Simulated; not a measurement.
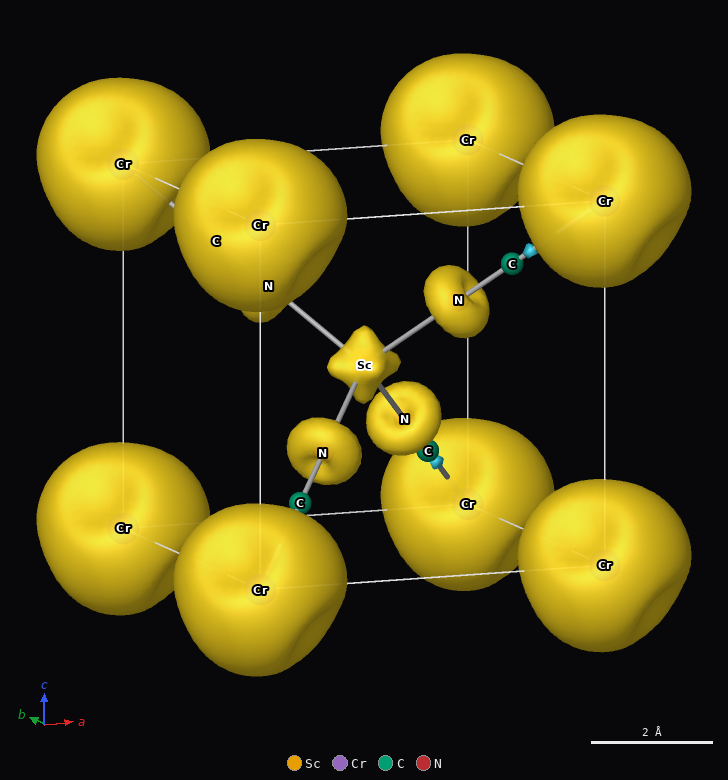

Figure 1: ScCrC$_{4}$N$_{4}$. Isosurfaces of the spin density at +0.05 (yellow) and −0.05 e/Å³ (cyan), seen slightly off an axis. Sticks mark near contacts.

Space group P-43m; a structure generated by program, which may or may not match a known phase; spin-polarised.

These are results of DFT PBE, scalar-relativistic, plane waves, PAW, not measurements.

The density is the valence pseudo-density of a PAW calculation; it isn't the true density close to the nuclei.

```
Sc Cr C N
1.0
     6.12395    0.00000    0.00000
     0.00000    6.12395    0.00000
     0.00000    0.00000    6.12395
Sc Cr C N
1 1 4 4
Direct
  0.50000 0.50000 0.50000
  0.00000 0.00000 0.00000
  0.19205 0.19205 0.19205
  0.19205 0.80795 0.80795
  0.80795 0.19205 0.80795
  0.80795 0.80795 0.19205
  0.30355 0.30355 0.30355
  0.30355 0.69645 0.69645
  0.69645 0.30355 0.69645
  0.69645 0.69645 0.30355
```

Q: Describe the spin distribution.

A: The largest spin moments sit on Cr: +2.8 μB in one cell of 10 atoms, with smaller moments on other sites: Sc (up to +0.10 μB) and N (up to +0.05 μB): parallel main moments, as they must be, since the calculation's own cell holds one magnetic site. The cell of the calculation (10 atoms) carries 5.0 μB of net spin moment.

Time and hardware: the PBE cell relaxation behind this (10 atoms in its input) took 91 s of wall time on one thread of Intel Xeon 6975P-C (Granite Rapids), with a peak memory of 0.71 GiB. Launch command: `dft run input.yaml --threads 1 --pin off --max-ram 2560MiB --backend cpu --events-out ev --progress --plain --runs-dir out`. The host was shared with other jobs. The program was a development build.
